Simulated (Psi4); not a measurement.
Single-point calculation, with input and output: C₂H₃Si

- system: C₂H₃Si, multiplicity 4
- method: HF/def2-QZVPP, UHF (Psi4 1.11)

The geometry is that of the parent species in another charge or spin state. The geometry comes from this level: PBE0-D4/def2-TZVP.

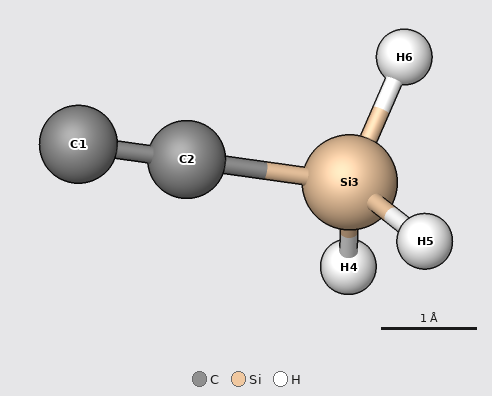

The structure as given in the input (ball-and-stick view, seen at a tilt; atoms are numbered from 1 in the order of the input). Bond lengths as drawn: C–C 1.21 Å, C–Si 1.83 Å and H–Si 1.48 Å.

## Summary

- outcome: converged
- total energy: −366.174435 hartree
- basis functions: 274
- ⟨S²⟩: 3.876
- dipole moment: 0.16 D
- hardware: 1 thread of AMD EPYC (Zen 3), 64 GiB of memory available, shared host
- wall time: 13 s
- peak memory: 0.45 GiB

Also noted for this run: spin contaminated.

## The input (input.inp)
```
memory 1600 mb

molecule geom {
  0 4
  C      1.099800    -1.943700     1.067500
  C      0.563900    -0.994100     0.538900
  Si    -0.246300     0.437400    -0.257000
  H     -1.451000    -0.035700    -0.979200
  H      0.706200     1.059100    -1.207200
  H     -0.630600     1.412800     0.790800
  symmetry c1
}

set {
  basis     def2-QZVPP
  reference uhf
  puream    true
  scf_type  df
  maxiter   150
}

energy_value, wavefunction = energy('hf', return_wfn=True)
```

Launch command:
```bash
psi4 -i input.inp -o input.out -n 1
```

## Log
```
Psi4 1.11 release

   => Loading Basis Set <=

    Name: DEF2-QZVPP
    Role: ORBITAL
    Keyword: BASIS

         ---------------------------------------------------------
                                   SCF
                              UHF Reference
                        1 Threads,   1525 MiB Core
         ---------------------------------------------------------

  ==> Geometry <==

    Molecular point group: c1
    Full point group: C1

    Geometry (in Angstrom), charge = 0, multiplicity = 4:

       Center              X                  Y                   Z               Mass
    ------------   -----------------  -----------------  -----------------  -----------------
         C            0.887301180018    -1.569862202814     0.873315794997    12.000000000000
         C            0.351401180018    -0.620262202814     0.344715794997    12.000000000000
         SI          -0.458798819982     0.811237797186    -0.451184205003    27.976926534650
         H           -1.663498819982     0.338137797186    -1.173384205003     1.007825032230
         H            0.493701180018     1.432937797186    -1.401384205003     1.007825032230
         H           -0.843098819982     1.786637797186     0.596615794997     1.007825032230

  Running in c1 symmetry.

  Rotational constants: A =      2.83306  B =      0.17634  C =      0.17634 [cm^-1]
  Rotational constants: A =  84933.10492  B =   5286.56458  C =   5286.56262 [MHz]
  Nuclear repulsion =   76.367132930564821

  Charge       = 0
  Multiplicity = 4
  Electrons    = 29
  Nalpha       = 16
  Nbeta        = 13

  ==> Algorithm <==

  SCF Algorithm Type is DF.
  DIIS enabled.
  MOM disabled.
  Fractional occupation disabled.
  Guess Type is SAD.
  Energy threshold   = 1.00e-06
  Density threshold  = 1.00e-06
  Integral threshold = 1.00e-12

  ==> Primary Basis <==

  Basis Set: DEF2-QZVPP
    Blend: DEF2-QZVPP
    Number of shells: 86
    Number of basis functions: 274
    Number of Cartesian functions: 335
    Spherical Harmonics?: true
    Max angular momentum: 4

   => Loading Basis Set <=

    Name: (DEF2-QZVPP AUX)
    Role: JKFIT
    Keyword: DF_BASIS_SCF

  ==> Integral Setup <==

  DFHelper Memory: AOs need 0.196 GiB; user supplied 1.118 GiB.
  SCF_SUBTYPE=INCORE selected. In-core MEM_DF algorithm will be used.
  Using in-core AOs.

  ==> MemDFJK: Density-Fitted J/K Matrices <==

    J tasked:                   Yes
    K tasked:                   Yes
    wK tasked:                   No
    Memory [MiB]:              1144
    Algorithm:                 Core
    Schwarz Cutoff:           1E-12
    Mask sparsity (%):       3.2261
    Fitting Condition:        1E-10

   => Auxiliary Basis Set <=

  Basis Set: (DEF2-QZVPP AUX)
    Blend: DEF2-UNIVERSAL-JKFIT
    Number of shells: 106
    Number of basis functions: 332
    Number of Cartesian functions: 393
    Spherical Harmonics?: true
    Max angular momentum: 4

  Minimum eigenvalue in the overlap matrix is 4.8924514983E-05.
  Reciprocal condition number of the overlap matrix is 6.3567660222E-06.
    Using symmetric orthogonalization.

  ==> Pre-Iterations <==

  SCF Guess: Superposition of Atomic Densities via on-the-fly atomic UHF (no occupation information).

   -------------------------
    Irrep   Nso     Nmo
   -------------------------
     A        274     274
   -------------------------
    Total     274     274
   -------------------------

  ==> Iterations <==

                           Total Energy        Delta E     RMS |[F,P]|

   @DF-UHF iter SAD:  -365.22747465697478   -3.65227e+02   0.00000e+00
   @DF-UHF iter   1:  -365.92367612643119   -6.96201e-01   1.71233e-03 DIIS/ADIIS
   @DF-UHF iter   2:  -366.06449681947106   -1.40821e-01   1.21669e-03 DIIS/ADIIS
   @DF-UHF iter   3:  -366.14223962668223   -7.77428e-02   3.46642e-04 DIIS/ADIIS
   @DF-UHF iter   4:  -366.16545061530320   -2.32110e-02   1.68324e-04 DIIS/ADIIS
   @DF-UHF iter   5:  -366.17132169225027   -5.87108e-03   8.64059e-05 DIIS
   @DF-UHF iter   6:  -366.17279912909368   -1.47744e-03   5.21592e-05 DIIS
   @DF-UHF iter   7:  -366.17355293558774   -7.53806e-04   3.49831e-05 DIIS
   @DF-UHF iter   8:  -366.17402478349823   -4.71848e-04   2.44782e-05 DIIS
   @DF-UHF iter   9:  -366.17428947493397   -2.64691e-04   1.53962e-05 DIIS
   @DF-UHF iter  10:  -366.17442538993038   -1.35915e-04   5.49059e-06 DIIS
   @DF-UHF iter  11:  -366.17443441884245   -9.02891e-06   1.96217e-06 DIIS
   @DF-UHF iter  12:  -366.17443537829502   -9.59453e-07   6.38918e-07 DIIS
  Energy and wave function converged.

  ==> Post-Iterations <==

   @Spin Contamination Metric:   1.256289761E-01
   @S^2 Expected:                3.750000000E+00
   @S^2 Observed:                3.875628976E+00
   @S   Expected:                1.500000000E+00
   @S   Observed:                1.500000000E+00

    Orbital Energies [Eh]
    ---------------------

    Alpha Occupied:

       1A    -68.787645     2A    -11.308655     3A    -11.253694
       4A     -6.132560     5A     -4.239563     6A     -4.239286
       7A     -4.239204     8A     -1.130132     9A     -0.793306
      10A     -0.666584    11A     -0.602129    12A     -0.563502
      13A     -0.505826    14A     -0.492787    15A     -0.463505
      16A     -0.252331

    Alpha Virtual:

      17A      0.094956    18A      0.102487    19A      0.121394
      20A      0.125367    21A      0.132053    22A      0.138553
      23A      0.197511    24A      0.201886    25A      0.204971
      26A      0.209138    27A      0.217904    28A      0.296874
      29A      0.299045    30A      0.312603    31A      0.326560
      32A      0.352789    33A      0.358545    34A      0.374827
      35A      0.390403    36A      0.392425    37A      0.442037
      38A      0.448412    39A      0.456487    40A      0.473626
      41A      0.517180    42A      0.600926    43A      0.603625
      44A      0.673876    45A      0.675823    46A      0.709203
      47A      0.709296    48A      0.722503    49A      0.737142
      50A      0.782726    51A      0.786581    52A      0.811334
      53A      0.820567    54A      0.828123    55A      0.857729
      56A      0.875530    57A      0.886728    58A      0.890528
      59A      0.911597    60A      0.919121    61A      0.925012
      62A      0.943595    63A      1.008260    64A      1.026784
      65A      1.047077    66A      1.047495    67A      1.063035
      68A      1.097140    69A      1.100860    70A      1.156082
      71A      1.164507    72A      1.170643    73A      1.209985
      74A      1.211466    75A      1.236052    76A      1.263231
      77A      1.342491    78A      1.371884    79A      1.393279
      80A      1.453047    81A      1.464468    82A      1.465218
      83A      1.476685    84A      1.547165    85A      1.550824
      86A      1.714407    87A      1.771752    88A      1.812525
      89A      1.879319    90A      1.881688    91A      1.919836
      92A      1.922584    93A      1.976077    94A      2.053456
      95A      2.055429    96A      2.067641    97A      2.073945
      98A      2.107228    99A      2.145819   100A      2.147666
     101A      2.151244   102A      2.159266   103A      2.171991
     104A      2.179836   105A      2.246450   106A      2.252787
     107A      2.260709   108A      2.265706   109A      2.312081
     110A      2.313176   111A      2.353779   112A      2.356876
     113A      2.384792   114A      2.395760   115A      2.416375
     116A      2.418744   117A      2.421068   118A      2.531853
     119A      2.532820   120A      2.547791   121A      2.550806
     122A      2.565759   123A      2.570586   124A      2.580297
     125A      2.596022   126A      2.668801   127A      2.671333
     128A      2.727468   129A      2.737735   130A      2.750173
     131A      2.886977   132A      2.887652   133A      2.891402
     134A      2.926457   135A      2.928154   136A      2.941062
     137A      2.986178   138A      2.989258   139A      3.067269
     140A      3.075362   141A      3.124722   142A      3.140501
     143A      3.160131   144A      3.171505   145A      3.327700
     146A      3.330062   147A      3.349633   148A      3.437141
     149A      3.438163   150A      3.532172   151A      3.547749
     152A      3.557858   153A      3.558603   154A      3.647495
     155A      3.648675   156A      3.748995   157A      3.832465
     158A      3.841291   159A      3.863622   160A      4.077911
     161A      4.079409   162A      4.437424   163A      4.556129
     164A      4.559030   165A      4.580310   166A      4.840167
     167A      4.862174   168A      4.943564   169A      4.943573
     170A      5.012458   171A      5.316070   172A      5.316436
     173A      5.350567   174A      5.384044   175A      5.384685
     176A      5.634565   177A      5.646910   178A      5.756204
     179A      5.762786   180A      5.814748   181A      5.819561
     182A      5.827441   183A      6.005101   184A      6.021177
     185A      6.069918   186A      6.070149   187A      6.097069
     188A      6.097723   189A      6.106422   190A      6.155093
     191A      6.167243   192A      6.168703   193A      6.200660
     194A      6.202064   195A      6.215578   196A      6.217385
     197A      6.306647   198A      6.367828   199A      6.367914
     200A      6.394988   201A      6.399575   202A      6.446290
     203A      6.447812   204A      6.465215   205A      6.479585
     206A      6.481037   207A      6.511207   208A      6.521032
     209A      6.539129   210A      6.547742   211A      6.644934
     212A      6.649944   213A      6.651484   214A      6.733376
     215A      6.733629   216A      6.767635   217A      6.830188
     218A      6.830660   219A      6.908890   220A      6.909467
     221A      7.118741   222A      7.170379   223A      7.212204
     224A      7.212658   225A      7.324656   226A      7.337341
     227A      7.413411   228A      7.419631   229A      7.423193
     230A      7.511127   231A      7.742501   232A      7.742920
     233A      7.813368   234A      7.829186   235A      7.980227
     236A      8.193928   237A      8.230458   238A      8.232203
     239A      8.266747   240A      8.333086   241A      8.395117
     242A      8.395883   243A      8.506349   244A      8.522035
     245A      8.523355   246A      8.556834   247A      8.560473
     248A      8.561858   249A      8.969922   250A      8.988878
     251A      8.989070   252A      9.070441   253A      9.125085
     254A      9.125380   255A      9.279801   256A      9.298317
     257A      9.300305   258A      9.338549   259A      9.646733
     260A      9.651488   261A      9.809477   262A      9.814821
     263A      9.846420   264A     10.922017   265A     13.304404
     266A     13.305047   267A     13.358939   268A     17.684845
     269A     28.485657   270A     29.740216   271A     59.703223
     272A    148.970646   273A    150.441917   274A    320.363686

    Beta Occupied:

       1A    -68.788182     2A    -11.246656     3A    -11.237709
       4A     -6.133200     5A     -4.240475     6A     -4.239841
       7A     -4.239540     8A     -0.976960     9A     -0.750280
      10A     -0.553182    11A     -0.502791    12A     -0.483722
      13A     -0.413886

    Beta Virtual:

      14A      0.008623    15A      0.020709    16A      0.109888
      17A      0.122752    18A      0.130113    19A      0.131168
      20A      0.147096    21A      0.174524    22A      0.177002
      23A      0.207821    24A      0.210742    25A      0.219324
      26A      0.239414    27A      0.269716    28A      0.306506
      29A      0.316710    30A      0.325563    31A      0.359681
      32A      0.364280    33A      0.377548    34A      0.404377
      35A      0.414301    36A      0.436431    37A      0.463342
      38A      0.467622    39A      0.482019    40A      0.491825
      41A      0.580469    42A      0.644857    43A      0.648150
      44A      0.675275    45A      0.712297    46A      0.714260
      47A      0.733603    48A      0.748908    49A      0.764449
      50A      0.794302    51A      0.796668    52A      0.834192
      53A      0.840534    54A      0.844975    55A      0.873883
      56A      0.897297    57A      0.910707    58A      0.921996
      59A      0.942025    60A      0.947217    61A      0.968293
      62A      0.990116    63A      1.018326    64A      1.050486
      65A      1.058723    66A      1.060906    67A      1.085323
      68A      1.101820    69A      1.112717    70A      1.176005
      71A      1.179668    72A      1.182869    73A      1.218824
      74A      1.220326    75A      1.265651    76A      1.280953
      77A      1.376674    78A      1.407706    79A      1.424132
      80A      1.462643    81A      1.465504    82A      1.467662
      83A      1.518824    84A      1.555721    85A      1.561160
      86A      1.732994    87A      1.806282    88A      1.842165
      89A      1.889620    90A      1.893898    91A      1.968097
      92A      1.970730    93A      1.980011    94A      2.075813
      95A      2.077147    96A      2.101124    97A      2.103643
      98A      2.131884    99A      2.172190   100A      2.185576
     101A      2.186857   102A      2.196516   103A      2.215317
     104A      2.231238   105A      2.270918   106A      2.277791
     107A      2.283795   108A      2.292975   109A      2.342642
     110A      2.344813   111A      2.361779   112A      2.370346
     113A      2.404401   114A      2.413697   115A      2.433875
     116A      2.438621   117A      2.440034   118A      2.544424
     119A      2.544629   120A      2.550141   121A      2.568485
     122A      2.578073   123A      2.583156   124A      2.588751
     125A      2.646180   126A      2.675809   127A      2.677095
     128A      2.739016   129A      2.756842   130A      2.767887
     131A      2.894157   132A      2.896553   133A      2.901437
     134A      2.930647   135A      2.956100   136A      2.964556
     137A      3.000153   138A      3.002681   139A      3.085977
     140A      3.095472   141A      3.138380   142A      3.172679
     143A      3.182197   144A      3.190798   145A      3.337113
     146A      3.339253   147A      3.381632   148A      3.443070
     149A      3.443333   150A      3.534856   151A      3.561650
     152A      3.572812   153A      3.581826   154A      3.647895
     155A      3.650484   156A      3.758197   157A      3.847305
     158A      3.856271   159A      3.864128   160A      4.081510
     161A      4.084729   162A      4.466231   163A      4.581881
     164A      4.594070   165A      4.607160   166A      4.863560
     167A      4.885344   168A      4.966841   169A      4.966908
     170A      5.036288   171A      5.338736   172A      5.338787
     173A      5.356533   174A      5.405341   175A      5.405570
     176A      5.670813   177A      5.678461   178A      5.767169
     179A      5.771042   180A      5.823200   181A      5.829126
     182A      5.850395   183A      6.025795   184A      6.041295
     185A      6.086652   186A      6.090371   187A      6.106549
     188A      6.122222   189A      6.122549   190A      6.164856
     191A      6.169887   192A      6.170912   193A      6.203745
     194A      6.206037   195A      6.256076   196A      6.257921
     197A      6.310422   198A      6.398203   199A      6.398419
     200A      6.413761   201A      6.414772   202A      6.461559
     203A      6.462069   204A      6.469354   205A      6.509677
     206A      6.511117   207A      6.521123   208A      6.538723
     209A      6.561141   210A      6.571388   211A      6.652128
     212A      6.654736   213A      6.675078   214A      6.753979
     215A      6.754137   216A      6.778298   217A      6.835428
     218A      6.835495   219A      6.911270   220A      6.912411
     221A      7.119316   222A      7.192415   223A      7.213432
     224A      7.215149   225A      7.347670   226A      7.355512
     227A      7.427247   228A      7.429526   229A      7.432993
     230A      7.531950   231A      7.762717   232A      7.763027
     233A      7.843236   234A      7.851478   235A      8.010607
     236A      8.210177   237A      8.230778   238A      8.233668
     239A      8.274310   240A      8.333963   241A      8.395710
     242A      8.398652   243A      8.507198   244A      8.522670
     245A      8.524695   246A      8.558486   247A      8.561354
     248A      8.564197   249A      8.970508   250A      8.990026
     251A      8.990842   252A      9.072568   253A      9.126163
     254A      9.126290   255A      9.287781   256A      9.298552
     257A      9.301827   258A      9.348026   259A      9.656318
     260A      9.660278   261A      9.820344   262A      9.824148
     263A      9.847143   264A     10.948101   265A     13.304279
     266A     13.304976   267A     13.358759   268A     17.684603
     269A     28.505647   270A     29.755814   271A     59.702910
     272A    148.977476   273A    150.447151   274A    320.363473

    Final Occupation by Irrep:
              A
    DOCC [    13 ]
    SOCC [     3 ]
    NA   [    16 ]
    NB   [    13 ]

  @DF-UHF Final Energy:  -366.17443537829502

   => Energetics <=

    Nuclear Repulsion Energy =             76.3671329305648214
    One-Electron Energy =                -655.6061226887443354
    Two-Electron Energy =                 213.0645543798844415
    Total Energy =                       -366.1744353782950725

  UHF NO Occupations:
  HONO-2 :   14  A 1.0000000
  HONO-1 :   15  A 1.0000000
  HONO-0 :   16  A 1.0000000
  LUNO+0 :   17  A 0.0592468
  LUNO+1 :   18  A 0.0034147
  LUNO+2 :   19  A 0.0013022
  LUNO+3 :   20  A 0.0005430

Computation Completed

Properties will be evaluated at   0.000000,   0.000000,   0.000000 [a0]

Properties computed using the SCF density matrix

 Multipole Moments:

 ------------------------------------------------------------------------------------
     Multipole            Electronic (a.u.)      Nuclear  (a.u.)        Total (a.u.)
 ------------------------------------------------------------------------------------

 L = 1.  Multiply by 2.5417464519 to convert [e a0] to [Debye]
 Dipole X            :          1.9285134           -1.8970314            0.0314820
 Dipole Y            :         -3.4043606            3.3529337           -0.0514269
 Dipole Z            :          1.8825199           -1.8642941            0.0182259
 Magnitude           :                                                    0.0629923

 ------------------------------------------------------------------------------------

	total time  =         10 seconds =       0.17 minutes

    Psi4 run time: 0:00:10.23
```
